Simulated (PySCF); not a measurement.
```xyz
20

C     3.7553   -0.2041   -0.9108
C     2.5118    0.5417   -0.5212
O     2.4828    1.7503   -0.4405
Si    0.9402   -0.5013   -0.1631
N    -0.0334    0.6365    0.6596
C    -1.4087    0.4235    1.0410
C    -2.3557    0.7933   -0.0586
C    -3.3051   -0.0059   -0.5440
C    -3.5414   -1.3045   -0.0520
N    -3.7471   -2.3667    0.3292
H     3.5246   -0.8888   -1.7232
H     4.5538    0.4748   -1.2031
H     4.0766   -0.7982   -0.0574
H     1.2451   -1.6249    0.7239
H     0.4310   -1.0147   -1.4453
H     0.2057    1.6136    0.5553
H    -1.5332   -0.6281    1.3062
H    -1.6372    1.0323    1.9267
H    -2.2125    1.7773   -0.4857
H    -3.9579    0.3046   -1.3497
```

Geometry: GFN2-xTB.

Method: PySCF, PBE0/pcSseg-1, SCF density, gas phase, non-relativistic.

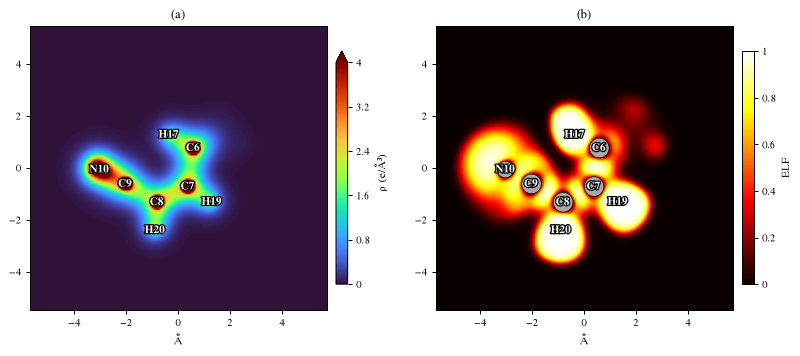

C6H10N2OSi (SMILES CC(=O)[SiH2]NC/C=C\C#N). (a) electron density; (b) electron localisation function on the plane of atoms C7, C8 and C9. Grey discs cover the atomic cores in the ELF map.

Describe what can be read from this map.

- The plane passes through C, N and H nuclei.
- C–N (1.15 Å): the density is about 3.6 e/Å³ at the midpoint; the ELF peaks at about 0.85 between the atoms (a multiple bond).
- C–C (1.33 Å): ρ at the midpoint is about 2.3 e/Å³; the ELF peaks at about 0.90 between the atoms (a short, multiple covalent bond).
- C–C (1.41 Å): ρ is about 1.9 e/Å³ halfway; the ELF peaks at about 0.95 between the atoms: a covalent bond.
- The ELF also peaks beside N10, away from the bonds: lone-pair regions.

Cost: the PBE0/pcSseg-1 NMR shielding run behind this (20 atoms in its input) needed 1.9 min (wall time) on one thread of Arm Neoverse N1, with a peak memory of 1 GiB. The host was shared with other jobs, which can slow a run.
